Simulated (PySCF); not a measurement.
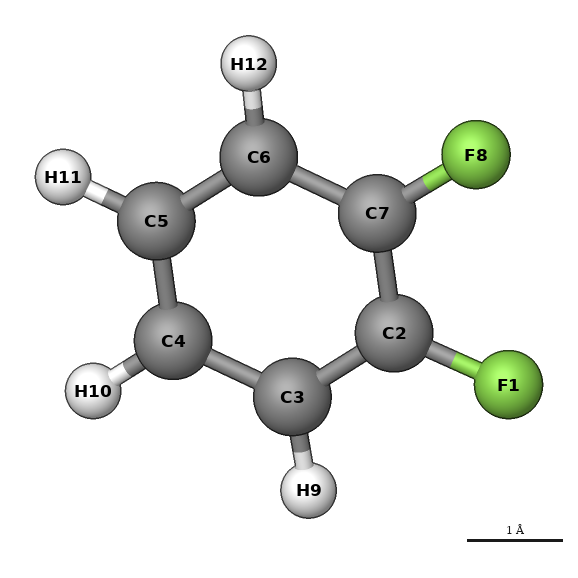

Orthographic view with a scale bar. The computed structure is the end point of a PBE0-D3(BJ)/def2-SVP optimisation. No frequency run is at hand to confirm it as a minimum.

Reconstruct the coordinates (Å) as seen: x to the right, y up, z towards the viewer, origin at the mean of the atomic positions.

```xyz
12
C6H4F2
F    2.43  -1.14   0.00
C    1.22  -0.59  -0.01
C    0.14  -1.27  -0.57
C   -1.12  -0.67  -0.57
C   -1.30   0.59  -0.01
C   -0.22   1.27   0.55
C    1.04   0.67   0.55
F    2.08   1.30   1.08
H    0.31  -2.26  -1.00
H   -1.97  -1.21  -1.01
H   -2.29   1.06  -0.01
H   -0.32   2.26   0.99
```

Time and hardware: the PBE0-D3(BJ)/def2-SVP geometry optimisation behind this (12 atoms in its input) needed 34 s of wall time on one thread (processor not recorded).
